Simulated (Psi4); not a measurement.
# RbBr (SMILES [Br][Rb]): BLYP/def2-TZVP (core potential)

Aim: the vertical singlet–triplet gap of RbBr at BLYP/def2-TZVP (core potential), from 2 runs. 

The calculation is run with Psi4 1.11.

2 further runs of the same task are left out: 1 that didn't finish, 1 set aside as unsound or not needed.

## 1. The system as given

RbBr: 2 atoms, total charge 0, spin state singlet. As SMILES, `[Br][Rb]`. The bond length is the measured one.

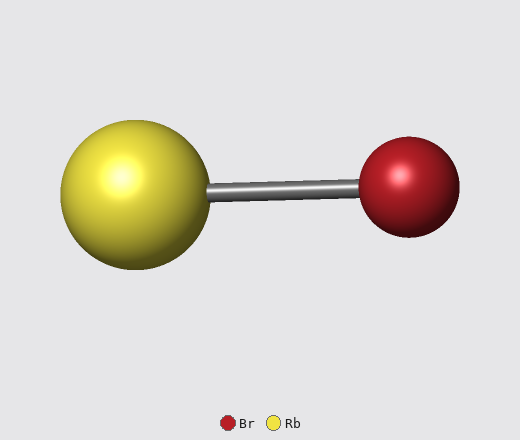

Viewed from a chosen angle; bromine red, rubidium yellow.

## 2. The energy at BLYP/def2-TZVP (core potential)

job.json reads:

```json
{
  "schema_name": "qcschema_input",
  "schema_version": 1,
  "molecule": {
    "schema_name": "qcschema_molecule",
    "schema_version": 2,
    "symbols": ["Br", "Rb"],
    "geometry": [0.0, 0.0, 0.0, 0.0, 0.0, 5.56475967],
    "molecular_charge": 0,
    "molecular_multiplicity": 1,
    "fix_symmetry": "c1",
    "fix_com": true,
    "fix_orientation": true
  },
  "driver": "energy",
  "model": {
    "method": "blyp",
    "basis": "def2-TZVP"
  },
  "keywords": {
    "puream": true,
    "e_convergence": 1e-09,
    "d_convergence": 1e-08,
    "scf_type": "pk",
    "dft_radial_points": 99,
    "dft_spherical_points": 590,
    "scf_properties": ["QUADRUPOLE", "DIPOLE", "MULLIKEN_CHARGES"]
  }
}
```

Started as:

```bash
$ psi4 --qcschema job.json -n 1 --memory 1600MB
```

stdout:

```text
[...]
    !!!  WARNING: ECP capability is in beta. Please check occupations closely.  !!!
[...]
  Running in c1 symmetry.
[...]
  Nuclear repulsion =   56.606218180128522
[...]
  Multiplicity = 1
[...]
  Nalpha       = 22
  Nbeta        = 22
[...]
    Number of basis functions: 81
[...]
   @RKS iter   1: -2597.78715036615131   -1.41863e+00   2.13218e-02 DIIS/ADIIS
[...]
   @RKS iter  12: -2598.32516450069124   -1.81899e-12   1.18109e-09 DIIS
[...]
    Orbital Energies [Eh]
    ---------------------
    Doubly Occupied:
       1A   -481.017757     2A    -61.712993     3A    -55.635993
       4A    -55.635833     5A    -55.635833     6A     -8.276756
       7A     -6.151284     8A     -6.150656     9A     -6.150656
      10A     -2.359515    11A     -2.359286    12A     -2.359286
      13A     -2.358759    14A     -2.358749    15A     -1.194064
      16A     -0.603310    17A     -0.596977    18A     -0.596977
      19A     -0.560020    20A     -0.170682    21A     -0.162860
      22A     -0.162860
[...]
  @RKS Final Energy: -2598.32516450069124
   => Energetics <=
    Nuclear Repulsion Energy =             56.6062181801285220
    One-Electron Energy =               -3738.6526784442626195
    Two-Electron Energy =                1178.8186616321620477
    DFT Exchange-Correlation Energy =     -95.0973658687187964
    Empirical Dispersion Energy =           0.0000000000000000
    VV10 Nonlocal Energy =                  0.0000000000000000
    Total Energy =                      -2598.3251645006912440
[...]
 Multipole Moments:
 ------------------------------------------------------------------------------------
     Multipole            Electronic (a.u.)      Nuclear  (a.u.)        Total (a.u.)
 ------------------------------------------------------------------------------------
 L = 1.  Multiply by 2.5417464519 to convert [e a0] to [Debye]
 Dipole X            :          0.0000000            0.0000000            0.0000000
 Dipole Y            :         -0.0000000            0.0000000           -0.0000000
 Dipole Z            :        -45.9520637           50.0828370            4.1307733
 Magnitude           :                                                    4.1307733
 L = 2.  Multiply by 1.3450342976 to convert [e a0^2] to [Debye ang]
 Quadrupole XX       :        -26.1565232            0.0000000          -26.1565232
 Quadrupole XY       :          0.0000000            0.0000000            0.0000000
[...]
  Mulliken Charges: (a.u.)
   Center  Symbol    Alpha    Beta     Spin     Total
       1    BR    17.84772 17.84772  0.00000 -0.69545
       2    RB     4.15228  4.15228  0.00000  0.69545
   Total alpha = 22.00000, Total beta = 22.00000, Total charge =  0.00000
[...]
```

The result, in JSON:

```text
{
 "driver": "energy",
 "model": {
  "method": "blyp",
  "basis": "def2-TZVP"
 },
 "success": true,
 "return_result": -2598.3251645006912,
 "properties": {
  "calcinfo_nbasis": 81,
  "calcinfo_nmo": 81,
  "calcinfo_nalpha": 22,
  "calcinfo_nbeta": 22,
  "calcinfo_natom": 2,
  "nuclear_repulsion_energy": 56.60621818012852,
  "return_energy": -2598.3251645006912,
  "scf_one_electron_energy": -3738.6526784442626,
  "scf_two_electron_energy": 1178.818661632162,
  "scf_xc_energy": -95.0973658687188,
  "scf_dipole_moment": [8.878385340860787e-09, -3.086732005386076e-09, 4.130773335412201],
  "scf_total_energy": -2598.3251645006912,
  "scf_iterations": 12
 }
}
```

Run time: 3.9 s. Hardware: 1 thread of Intel Xeon 6975P-C (Granite Rapids), shared host; peak memory 0.54 GiB.

## 3. The triplet: energy and forces at UBLYP/def2-TZVP (core potential)

brrb.xyz reads:

```xyz
2
BrRb
Br     0.000000     0.000000     0.000000
Rb     0.000000     0.000000     2.944744
```

calc.py reads:

```python
import psi4

psi4.set_memory('1600 MB')
psi4.set_num_threads(1)
psi4.set_output_file('run.log', False)

with open('brrb.xyz') as f:
    atoms = ''.join(f.readlines()[2:])
geom = psi4.geometry('0 3\n' + atoms + 'symmetry c1\nno_reorient\nno_com')

psi4.set_options({
    'basis': 'def2-TZVP',
    'reference': 'uks',
    'puream': True,
    'e_convergence': 1e-09,
    'd_convergence': 1e-08,
    'scf_type': 'pk',
    'dft_radial_points': 99,
    'dft_spherical_points': 590,
    'maxiter': 100,
})

energy_value, wavefunction = psi4.gradient("blyp", molecule=geom, return_wfn=True)
psi4.oeprop(wavefunction, "MULLIKEN_CHARGES", "WIBERG_LOWDIN_INDICES", "QUADRUPOLE", title="BLYP")
print('gradient / Eh bohr^-1')
print(energy_value.np.round(6))
print(f'energy = {wavefunction.energy():.10f} Eh')
```

Started as:

```bash
$ python calc.py
```

run.log:

```text
[...]
    !!!  WARNING: ECP capability is in beta. Please check occupations closely.  !!!
[...]
  Running in c1 symmetry.
[...]
  Nuclear repulsion =   56.606218184348116
[...]
  Multiplicity = 3
[...]
  Nalpha       = 23
  Nbeta        = 21
[...]
    Number of basis functions: 81
[...]
   @UKS iter   1: -2597.81657074249097   -1.44806e+00   1.93484e-02 ADIIS/DIIS
[...]
   @UKS iter  15: -2598.17095605302802   -8.18545e-12   3.57144e-09 DIIS
[...]
   @S^2 Observed:                2.001680763E+00
[...]
  @UKS Final Energy: -2598.17095605302802
   => Energetics <=
    Nuclear Repulsion Energy =             56.6062181843481156
    One-Electron Energy =               -3732.2767280768775890
    Two-Electron Energy =                1172.4661252818098092
    DFT Exchange-Correlation Energy =     -94.9665714423082079
    Empirical Dispersion Energy =           0.0000000000000000
    VV10 Nonlocal Energy =                  0.0000000000000000
    Total Energy =                      -2598.1709560530280214
[...]
  -Total Gradient:
     Atom            X                  Y                   Z
    ------   -----------------  -----------------  -----------------
       1        0.000000000042     0.000000000011     0.035822874071
       2       -0.000000000044    -0.000000000012    -0.035900795643
[...]
 Multipole Moments:
 ------------------------------------------------------------------------------------
     Multipole            Electronic (a.u.)      Nuclear  (a.u.)        Total (a.u.)
 ------------------------------------------------------------------------------------
 L = 1.  Multiply by 2.5417464519 to convert [e a0] to [Debye]
 Dipole X            :          0.0000001            0.0000000            0.0000001
 Dipole Y            :         -0.0000000            0.0000000           -0.0000000
 Dipole Z            :        -50.6513878           50.0828370           -0.5685508
 Magnitude           :                                                    0.5685508
 L = 2.  Multiply by 1.3450342976 to convert [e a0^2] to [Debye ang]
 Quadrupole XX       :        -33.0990462            0.0000000          -33.0990462
 Quadrupole XY       :         -0.0088437            0.0000000           -0.0088437
[...]
  Mulliken Charges: (a.u.)
   Center  Symbol    Alpha    Beta     Spin     Total
       1    BR    17.97088 16.97443  0.99645  0.05469
       2    RB     5.02912  4.02557  1.00355 -0.05469
   Total alpha = 23.00000, Total beta = 21.00000, Total charge = -0.00000
  Wiberg Bond Indices using Orthogonal Lowdin Orbitals:
  Total Bond Index:
  Irrep: 1 Size: 2 x 2
                 1                   2
[...]
```

Standard output:

```text
gradient / Eh bohr^-1
[[ 0.        0.        0.035823]
 [-0.       -0.       -0.035901]]
energy = -2598.1709560530 Eh
```

It took 10 s on 1 thread of Intel Xeon 6975P-C (Granite Rapids), shared host; peak memory 0.53 GiB.

## 4. Results

Level: BLYP/def2-TZVP (core potential).

| quantity | value |
| --- | --- |
| singlet: total energy | -2598.32516 Eh |
| singlet: dipole moment | 10.50 D |
| singlet: HOMO energy | -4.43 eV |
| singlet: LUMO energy | -1.96 eV |
| singlet: HOMO–LUMO gap | 2.47 eV |
| triplet: total energy | -2598.17096 Eh |
| triplet: dipole moment | 1.45 D |
| triplet: HOMO energy (highest over α and β) | -2.12 eV |
| triplet: ⟨S²⟩ | 2.002 |
| triplet: largest force on an atom | 1.846 eV/Å |
| vertical energy of the triplet above the singlet | 4.196 eV |

In words: At this shape the triplet lies 4.20 eV (97 kcal/mol) above the singlet.
